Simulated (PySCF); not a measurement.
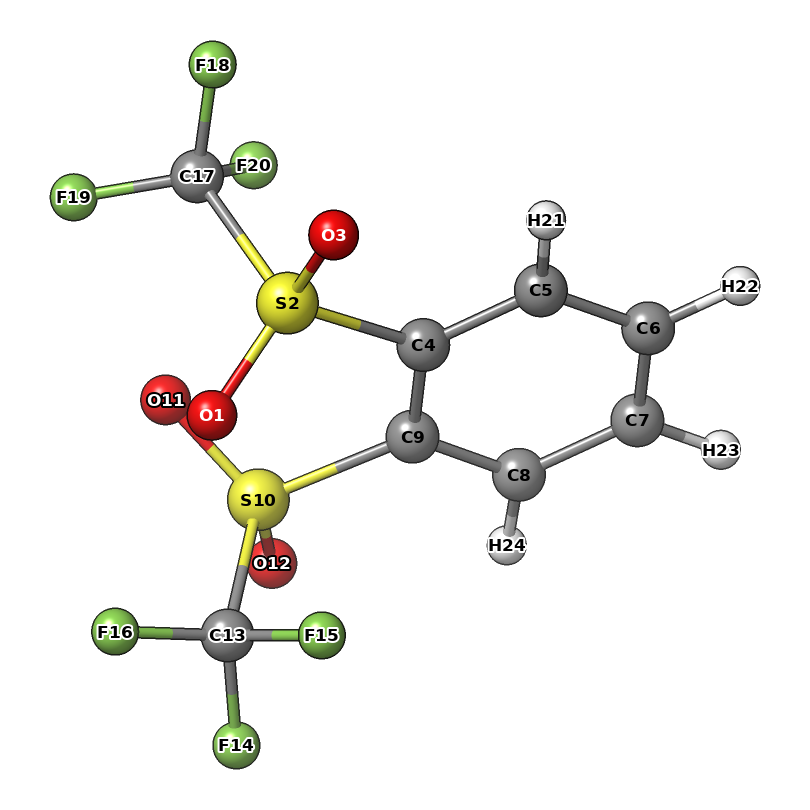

The geometry was computed by an optimisation with GFN2-xTB. No frequency run is at hand to confirm it as a minimum. Level of theory: delta-SCF UKS SCAN, pcX-2 on the ionised atom, pcseg-1 elsewhere, spin-free X2C (atomic blocks) (PySCF 2.14.0).

Give the core-electron binding energies (to vacuum) of O1 1s, C13 1s.

```csv
atom,level,binding energy (eV)
O1,1s,538.3
C13,1s,298.4
```

Timing: the PySCF run behind this (24 atoms in its input) needed 2.3 min on one thread of Arm Neoverse V1, with a peak memory of 0.68 GiB. The host was shared with other jobs.
